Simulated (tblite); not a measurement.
# Geometry relaxation, with input and output: C3H10OSi2

C3H10OSi2, SMILES CC[SiH2][SiH2]C=O, computed with GFN2-xTB geometry optimisation, gas phase (tblite 0.8.0).

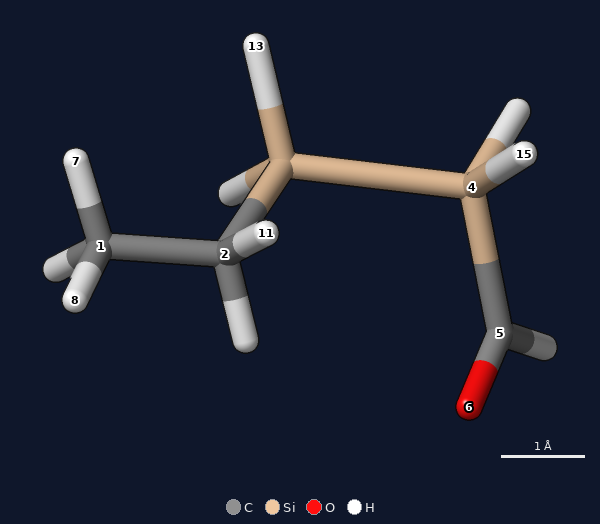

The starting structure (stick view, seen at a tilt; atoms are numbered from 1 in the order of the input). Bond lengths as drawn: C–C 1.51 Å, C–H 1.09 to 1.11 Å, C–O 1.23 Å, C–Si 1.85 to 1.87 Å, H–Si 1.49 to 1.50 Å and Si–Si 2.29 Å.

Input file:
```
{"job": {"xc": "GFN2-xTB", "basis": "xTB", "kind": "relax"}, "charge": 0, "multiplicity": 1}
C     -2.496900    -0.641000    -0.556600
C     -1.035300    -0.715700    -0.192400
Si    -0.299500     0.823800     0.576000
Si     1.906600     0.498500     1.094900
C      2.823100     0.151900    -0.474800
O      2.515300    -0.825800    -1.151700
H     -3.128400    -0.428900     0.317400
H     -2.831800    -1.582600    -0.984600
H     -2.683100     0.147300    -1.292800
H     -0.464800    -0.976400    -1.079200
H     -0.899900    -1.554300     0.516600
H     -0.442000     1.964300    -0.374600
H     -1.078800     1.184300     1.809900
H      2.452300     1.714600     1.760500
H      2.038600    -0.612300     2.091200
H      3.617100     0.861200    -0.751700
```

The first line tells a small driver script what to run in tblite; the rest is the geometry in Å.

Machine: 1 CPU thread, shared host.

Command:
```bash
OMP_NUM_THREADS=1 python <driver script> task.json out
```

What the program printed:
```
step      E/eV     max force
  0    -516.36766    1.965
  1    -516.45014    1.829
  2    -516.49977    0.423
  3    -516.51473    0.349
  4    -516.52678    0.224
  5    -516.53138    0.170
  6    -516.53549    0.167
  7    -516.53928    0.205
  8    -516.54446    0.212
  9    -516.54926    0.162
 10    -516.55255    0.127
 11    -516.55446    0.098
 12    -516.55584    0.094
 13    -516.55680    0.073
 14    -516.55732    0.064
 15    -516.55761    0.045
 16    -516.55781    0.036
 17    -516.55781    0.036
 18    -516.55791    0.026
 19    -516.55805    0.027
 20    -516.55812    0.026
 21    -516.55824    0.032
 22    -516.55833    0.043
 23    -516.55840    0.022
 24    -516.55845    0.019
 25    -516.55850    0.015
 26    -516.55853    0.013
 27    -516.55855    0.013
 28    -516.55858    0.012
 29    -516.55860    0.010
 30    -516.55863    0.011
 31    -516.55865    0.012
 32    -516.55867    0.013
 33    -516.55870    0.015
 34    -516.55872    0.013
 35    -516.55874    0.010
 36    -516.55876    0.010
 37    -516.55878    0.016
 38    -516.55881    0.020
 39    -516.55884    0.022
 40    -516.55888    0.016
 41    -516.55890    0.011
 42    -516.55892    0.012
 43    -516.55894    0.018
 44    -516.55898    0.021
 45    -516.55902    0.019
 46    -516.55906    0.016
 47    -516.55910    0.016
 48    -516.55914    0.027
 49    -516.55919    0.031
 50    -516.55924    0.022
 51    -516.55927    0.012
 52    -516.55928    0.012
 53    -516.55930    0.017
 54    -516.55933    0.027
 55    -516.55938    0.031
 56    -516.55945    0.023
 57    -516.55951    0.019
 58    -516.55955    0.020
 59    -516.55959    0.030
 60    -516.55963    0.032
 61    -516.55966    0.024
 62    -516.55970    0.015
 63    -516.55973    0.018
 64    -516.55977    0.024
 65    -516.55982    0.023
 66    -516.55985    0.011
 67    -516.55986    0.014
 68    -516.55988    0.016
 69    -516.55990    0.021
 70    -516.55999    0.028
 71    -516.56006    0.022
 72    -516.56012    0.021
 73    -516.56017    0.020
 74    -516.56023    0.028
 75    -516.56028    0.024
 76    -516.56033    0.019
 77    -516.56035    0.030
 78    -516.56039    0.024
 79    -516.56044    0.023
 80    -516.56053    0.021
 81    -516.56059    0.022
 82    -516.56062    0.016
 83    -516.56065    0.013
 84    -516.56069    0.017
 85    -516.56073    0.022
 86    -516.56077    0.023
 87    -516.56079    0.015
 88    -516.56081    0.007
 89    -516.56081    0.006
 90    -516.56082    0.007
 91    -516.56083    0.010
 92    -516.56085    0.014
 93    -516.56087    0.015
 94    -516.56090    0.015
 95    -516.56093    0.018
 96    -516.56096    0.018
 97    -516.56099    0.013
 98    -516.56102    0.011
 99    -516.56104    0.010
100    -516.56105    0.009
101    -516.56107    0.010
102    -516.56108    0.010
103    -516.56110    0.009
104    -516.56111    0.012
105    -516.56113    0.011
106    -516.56115    0.012
107    -516.56120    0.015
108    -516.56122    0.011
109    -516.56124    0.009
110    -516.56124    0.009
111    -516.56125    0.009
112    -516.56126    0.008
113    -516.56126    0.006
114    -516.56127    0.004
```

Trajectory as extended XYZ (Å, eV, eV/Å), 12 frames, from step=0 to step=114:
```
16
Properties=species:S:1:pos:R:3:forces:R:3 step=0 energy=-516.36766
C    -2.4969   -0.6410   -0.5566   -0.6650   0.2900  -0.0290
C    -1.0353   -0.7157   -0.1924    0.0720  -0.8080   0.2970
Si   -0.2995    0.8238    0.5760   -0.3900   0.9920   0.3060
Si    1.9066    0.4985    1.0949   -0.5210   0.2720   1.8750
C     2.8231    0.1519   -0.4748   -0.0770  -1.3850  -0.7940
O     2.5153   -0.8258   -1.1517    0.6760   1.2330   0.3920
H    -3.1284   -0.4289    0.3174    0.2560  -0.0450  -0.2090
H    -2.8318   -1.5826   -0.9846   -0.0500  -0.0520  -0.0400
H    -2.6831    0.1473   -1.2928    0.0630  -0.1220   0.1300
H    -0.4648   -0.9764   -1.0792    0.1090  -0.0930  -0.1520
H    -0.8999   -1.5543    0.5166   -0.0090   0.2120  -0.2640
H    -0.4420    1.9643   -0.3746   -0.0770  -0.2030   0.2010
H    -1.0788    1.1843    1.8099    0.2320  -0.0980  -0.4400
H     2.4523    1.7146    1.7605    0.0760  -0.3520  -0.2400
H     2.0386   -0.6123    2.0912    0.1560   0.3170  -0.4830
H     3.6171    0.8612   -0.7517    0.1500  -0.1580  -0.5500
16
Properties=species:S:1:pos:R:3:forces:R:3 step=10 energy=-516.55255
C    -2.5156   -0.6476   -0.5651    0.0410  -0.0010   0.0050
C    -1.0408   -0.7420   -0.1929    0.0470   0.1000   0.0170
Si   -0.3500    0.8632    0.5794    0.0970  -0.0050   0.0540
Si    1.8752    0.5242    1.1740   -0.0610   0.0260  -0.0160
C     2.8276    0.1394   -0.4474   -0.0420  -0.0180   0.0450
O     2.5575   -0.8076   -1.1464    0.0180   0.0170   0.0310
H    -3.1147   -0.4288    0.3150   -0.0400   0.0050   0.0200
H    -2.8730   -1.5804   -0.9977    0.0130  -0.0170  -0.0020
H    -2.6772    0.1457   -1.2900   -0.0140   0.0250  -0.0250
H    -0.4548   -0.9922   -1.0799   -0.0240   0.0050  -0.0090
H    -0.8983   -1.5692    0.5048   -0.0210  -0.0150   0.0200
H    -0.5044    1.9832   -0.3732   -0.0350  -0.1020   0.0680
H    -1.1328    1.2122    1.7821   -0.0060  -0.0200  -0.1080
H     2.5519    1.6908    1.7621    0.0080  -0.0870  -0.0250
H     2.1173   -0.6217    2.0638    0.0120   0.0820  -0.0800
H     3.6244    0.8397   -0.7806    0.0050   0.0030   0.0040
16
Properties=species:S:1:pos:R:3:forces:R:3 step=20 energy=-516.55812
C    -2.5143   -0.6438   -0.5643    0.0020   0.0090   0.0040
C    -1.0393   -0.7385   -0.1906    0.0020  -0.0070   0.0120
Si   -0.3471    0.8602    0.5859    0.0110  -0.0060   0.0040
Si    1.8724    0.5323    1.1721   -0.0030   0.0080  -0.0200
C     2.8251    0.1414   -0.4439    0.0120   0.0040  -0.0050
O     2.5624   -0.8121   -1.1360    0.0130   0.0120   0.0100
H    -3.1186   -0.4269    0.3146    0.0010   0.0010  -0.0130
H    -2.8674   -1.5789   -0.9971    0.0110   0.0070   0.0020
H    -2.6779    0.1491   -1.2912    0.0020  -0.0040   0.0080
H    -0.4575   -0.9900   -1.0801   -0.0070   0.0060   0.0110
H    -0.9025   -1.5695    0.5060   -0.0070   0.0110  -0.0110
H    -0.5225    1.9696   -0.3667   -0.0030  -0.0110  -0.0080
H    -1.1525    1.2125    1.7655   -0.0200  -0.0120   0.0090
H     2.5746    1.6774    1.7615    0.0070   0.0080   0.0020
H     2.1316   -0.6143    2.0475   -0.0060  -0.0070  -0.0040
H     3.6259    0.8402   -0.7751   -0.0160  -0.0200  -0.0020
16
Properties=species:S:1:pos:R:3:forces:R:3 step=31 energy=-516.55865
C    -2.5133   -0.6405   -0.5638    0.0060  -0.0040  -0.0020
C    -1.0398   -0.7382   -0.1859    0.0010   0.0030   0.0010
Si   -0.3484    0.8590    0.5914   -0.0060   0.0040   0.0020
Si    1.8736    0.5371    1.1680    0.0040   0.0000   0.0070
C     2.8286    0.1426   -0.4458   -0.0040  -0.0010   0.0060
O     2.5687   -0.8163   -1.1311    0.0110   0.0010  -0.0040
H    -3.1216   -0.4249    0.3124    0.0030   0.0040  -0.0060
H    -2.8638   -1.5752   -0.9989   -0.0030   0.0010  -0.0050
H    -2.6733    0.1530   -1.2906    0.0010   0.0000   0.0060
H    -0.4564   -0.9866   -1.0748   -0.0040  -0.0100   0.0020
H    -0.9057   -1.5704    0.5086   -0.0040  -0.0050  -0.0020
H    -0.5267    1.9611   -0.3687   -0.0050   0.0060   0.0030
H    -1.1634    1.2029    1.7676    0.0030   0.0020   0.0030
H     2.5792    1.6795    1.7601    0.0000   0.0010  -0.0020
H     2.1266   -0.6141    2.0400    0.0010   0.0030  -0.0040
H     3.6280    0.8400   -0.7804   -0.0030  -0.0040  -0.0060
16
Properties=species:S:1:pos:R:3:forces:R:3 step=41 energy=-516.55890
C    -2.5113   -0.6375   -0.5665    0.0010  -0.0040  -0.0030
C    -1.0400   -0.7417   -0.1821   -0.0010   0.0020   0.0000
Si   -0.3516    0.8578    0.5949   -0.0020  -0.0020  -0.0010
Si    1.8738    0.5408    1.1633    0.0020  -0.0050   0.0090
C     2.8316    0.1416   -0.4475   -0.0040   0.0030   0.0010
O     2.5820   -0.8253   -1.1254    0.0050   0.0000  -0.0010
H    -3.1220   -0.4228    0.3081   -0.0020   0.0050  -0.0070
H    -2.8644   -1.5685   -1.0071    0.0000  -0.0040  -0.0030
H    -2.6646    0.1595   -1.2908   -0.0020   0.0010   0.0050
H    -0.4545   -0.9968   -1.0677    0.0020   0.0080   0.0010
H    -0.9130   -1.5739    0.5138   -0.0030   0.0060   0.0080
H    -0.5410    1.9627   -0.3605    0.0010  -0.0040   0.0000
H    -1.1650    1.1992    1.7736    0.0090  -0.0070   0.0000
H     2.5819    1.6819    1.7552   -0.0060  -0.0010  -0.0050
H     2.1257   -0.6115    2.0340    0.0010   0.0020   0.0040
H     3.6248    0.8435   -0.7870   -0.0010  -0.0010  -0.0070
16
Properties=species:S:1:pos:R:3:forces:R:3 step=51 energy=-516.55927
C    -2.5103   -0.6323   -0.5746    0.0010   0.0000  -0.0010
C    -1.0436   -0.7434   -0.1749   -0.0010  -0.0030  -0.0010
Si   -0.3521    0.8549    0.6006   -0.0070  -0.0060   0.0040
Si    1.8761    0.5386    1.1577    0.0030   0.0030   0.0070
C     2.8362    0.1386   -0.4515   -0.0080   0.0020  -0.0010
O     2.6062   -0.8418   -1.1167    0.0050  -0.0020   0.0010
H    -3.1291   -0.4185    0.2944   -0.0020   0.0020  -0.0030
H    -2.8626   -1.5598   -1.0235    0.0020   0.0000   0.0020
H    -2.6532    0.1693   -1.2960    0.0000  -0.0020  -0.0030
H    -0.4504   -1.0074   -1.0527   -0.0010   0.0030  -0.0030
H    -0.9288   -1.5708    0.5286   -0.0030  -0.0040   0.0000
H    -0.5595    1.9615   -0.3489    0.0100  -0.0020   0.0060
H    -1.1528    1.1832    1.7913    0.0010   0.0050  -0.0010
H     2.5754    1.6893    1.7410    0.0020  -0.0020   0.0010
H     2.1295   -0.6073    2.0368    0.0040   0.0080  -0.0040
H     3.6113    0.8548   -0.8035   -0.0040  -0.0020  -0.0030
16
Properties=species:S:1:pos:R:3:forces:R:3 step=62 energy=-516.55970
C    -2.5116   -0.6276   -0.5874    0.0020   0.0090   0.0030
C    -1.0517   -0.7470   -0.1658    0.0050  -0.0050  -0.0010
Si   -0.3540    0.8452    0.6174    0.0010  -0.0020  -0.0040
Si    1.8811    0.5398    1.1539   -0.0060   0.0000   0.0140
C     2.8359    0.1365   -0.4569   -0.0040   0.0020   0.0020
O     2.6343   -0.8649   -1.0996    0.0030   0.0040   0.0000
H    -3.1426   -0.4086    0.2714   -0.0040  -0.0040   0.0030
H    -2.8616   -1.5539   -1.0411    0.0010   0.0100   0.0060
H    -2.6388    0.1745   -1.3109    0.0000  -0.0020  -0.0110
H    -0.4490   -1.0147   -1.0360    0.0050   0.0000  -0.0050
H    -0.9528   -1.5762    0.5379    0.0020  -0.0010   0.0050
H    -0.5590    1.9573   -0.3258   -0.0040   0.0020   0.0000
H    -1.1433    1.1732    1.8156   -0.0050  -0.0030  -0.0060
H     2.5757    1.6990    1.7255    0.0030   0.0030  -0.0020
H     2.1475   -0.5961    2.0402    0.0050  -0.0080   0.0040
H     3.5823    0.8723   -0.8301   -0.0050  -0.0050  -0.0110
16
Properties=species:S:1:pos:R:3:forces:R:3 step=72 energy=-516.56012
C    -2.5083   -0.6195   -0.5983    0.0020   0.0030   0.0020
C    -1.0534   -0.7497   -0.1615    0.0020  -0.0120   0.0000
Si   -0.3520    0.8368    0.6303   -0.0020  -0.0040  -0.0050
Si    1.8874    0.5380    1.1602   -0.0070   0.0020   0.0020
C     2.8263    0.1356   -0.4607    0.0140  -0.0120   0.0100
O     2.6531   -0.8871   -1.0777   -0.0040   0.0130   0.0010
H    -3.1470   -0.3909    0.2522    0.0050   0.0040   0.0040
H    -2.8624   -1.5450   -1.0500    0.0060   0.0010   0.0040
H    -2.6215    0.1785   -1.3289    0.0040   0.0020  -0.0010
H    -0.4444   -1.0260   -1.0246    0.0060   0.0090  -0.0070
H    -0.9681   -1.5776    0.5454   -0.0040  -0.0100   0.0060
H    -0.5629    1.9535   -0.3058    0.0040   0.0080  -0.0060
H    -1.1469    1.1562    1.8267    0.0020  -0.0020   0.0060
H     2.5796    1.7079    1.7146   -0.0060  -0.0080  -0.0010
H     2.1744   -0.5921    2.0489   -0.0080   0.0090  -0.0050
H     3.5385    0.8902   -0.8627   -0.0150  -0.0030  -0.0100
16
Properties=species:S:1:pos:R:3:forces:R:3 step=82 energy=-516.56062
C    -2.4980   -0.6071   -0.6123   -0.0020   0.0000  -0.0020
C    -1.0522   -0.7571   -0.1539    0.0050  -0.0030  -0.0030
Si   -0.3518    0.8255    0.6454    0.0140  -0.0030   0.0080
Si    1.8912    0.5368    1.1643    0.0030   0.0020  -0.0040
C     2.8111    0.1320   -0.4661    0.0080  -0.0020   0.0040
O     2.6798   -0.9181   -1.0461   -0.0020   0.0010  -0.0020
H    -3.1431   -0.3601    0.2282   -0.0040   0.0010  -0.0030
H    -2.8606   -1.5307   -1.0605   -0.0040  -0.0030  -0.0010
H    -2.5867    0.1861   -1.3512   -0.0050   0.0020  -0.0020
H    -0.4331   -1.0398   -1.0075    0.0040  -0.0010  -0.0090
H    -0.9903   -1.5863    0.5540    0.0110   0.0030   0.0070
H    -0.5662    1.9505   -0.2811   -0.0030  -0.0050   0.0030
H    -1.1438    1.1275    1.8477   -0.0030   0.0110   0.0070
H     2.5772    1.7170    1.7025    0.0000   0.0040  -0.0010
H     2.1956   -0.5813    2.0604   -0.0110  -0.0050  -0.0020
H     3.4633    0.9139   -0.9155   -0.0110  -0.0020  -0.0010
16
Properties=species:S:1:pos:R:3:forces:R:3 step=93 energy=-516.56087
C    -2.4927   -0.6040   -0.6167    0.0040  -0.0020   0.0000
C    -1.0490   -0.7582   -0.1530    0.0090   0.0010   0.0010
Si   -0.3499    0.8218    0.6526   -0.0020   0.0150   0.0030
Si    1.8934    0.5363    1.1681    0.0060  -0.0050  -0.0100
C     2.8032    0.1293   -0.4673   -0.0060   0.0010  -0.0060
O     2.6868   -0.9295   -1.0347    0.0030   0.0020   0.0080
H    -3.1390   -0.3490    0.2205   -0.0070  -0.0030  -0.0050
H    -2.8590   -1.5275   -1.0622   -0.0010  -0.0040   0.0030
H    -2.5746    0.1860   -1.3600   -0.0040   0.0020   0.0030
H    -0.4274   -1.0405   -1.0051    0.0050   0.0010  -0.0060
H    -0.9881   -1.5877    0.5546   -0.0050  -0.0040   0.0020
H    -0.5675    1.9471   -0.2722   -0.0010   0.0030  -0.0010
H    -1.1415    1.1254    1.8556    0.0010   0.0000  -0.0020
H     2.5788    1.7195    1.7002    0.0020  -0.0030   0.0020
H     2.1916   -0.5823    2.0650    0.0010  -0.0020   0.0020
H     3.4271    0.9222   -0.9371   -0.0040  -0.0030   0.0050
16
Properties=species:S:1:pos:R:3:forces:R:3 step=103 energy=-516.56110
C    -2.4875   -0.6041   -0.6203    0.0020  -0.0020   0.0010
C    -1.0445   -0.7524   -0.1518    0.0030  -0.0010   0.0030
Si   -0.3507    0.8284    0.6577   -0.0050   0.0060   0.0010
Si    1.8925    0.5328    1.1704    0.0060  -0.0030  -0.0040
C     2.7928    0.1246   -0.4688   -0.0030   0.0000  -0.0040
O     2.6997   -0.9441   -1.0216    0.0020  -0.0010   0.0040
H    -3.1391   -0.3485    0.2127    0.0040  -0.0020   0.0040
H    -2.8490   -1.5312   -1.0624    0.0000   0.0020  -0.0070
H    -2.5698    0.1833   -1.3662   -0.0030  -0.0030  -0.0020
H    -0.4185   -1.0312   -1.0021   -0.0040   0.0030  -0.0050
H    -0.9833   -1.5838    0.5536   -0.0020   0.0000   0.0090
H    -0.5741    1.9527   -0.2672    0.0060   0.0030   0.0050
H    -1.1393    1.1300    1.8630   -0.0020  -0.0020  -0.0050
H     2.5894    1.7105    1.6997   -0.0040   0.0020   0.0020
H     2.1859   -0.5870    2.0674   -0.0010  -0.0020  -0.0010
H     3.3879    0.9290   -0.9560    0.0010  -0.0010  -0.0020
16
Properties=species:S:1:pos:R:3:forces:R:3 step=114 energy=-516.56127
C    -2.4840   -0.6054   -0.6227   -0.0010   0.0010   0.0010
C    -1.0416   -0.7469   -0.1505   -0.0010  -0.0020   0.0000
Si   -0.3514    0.8349    0.6608    0.0000  -0.0030  -0.0020
Si    1.8919    0.5297    1.1701   -0.0010   0.0010  -0.0010
C     2.7874    0.1205   -0.4714    0.0010   0.0000  -0.0010
O     2.7131   -0.9568   -1.0101    0.0000  -0.0010   0.0030
H    -3.1380   -0.3543    0.2096   -0.0010   0.0010   0.0010
H    -2.8400   -1.5337   -1.0671    0.0030   0.0020  -0.0010
H    -2.5688    0.1819   -1.3684   -0.0020   0.0010   0.0020
H    -0.4134   -1.0259   -0.9992    0.0000   0.0010   0.0000
H    -0.9802   -1.5760    0.5579    0.0030  -0.0020  -0.0010
H    -0.5710    1.9645   -0.2581    0.0010   0.0000  -0.0020
H    -1.1429    1.1315    1.8650   -0.0010   0.0010   0.0000
H     2.5903    1.7058    1.7008    0.0000   0.0010  -0.0010
H     2.1805   -0.5925    2.0654    0.0010  -0.0010  -0.0010
H     3.3606    0.9315   -0.9739   -0.0020   0.0010   0.0020
```

Results in brief:

| quantity | value |
| --- | --- |
| outcome | converged |
| total energy | −516.5613 eV |
| wall time | 0.74 s |
| peak memory | 0.18 GiB |

Hardware: one thread of Arm Neoverse V1. The machine was shared with other jobs.
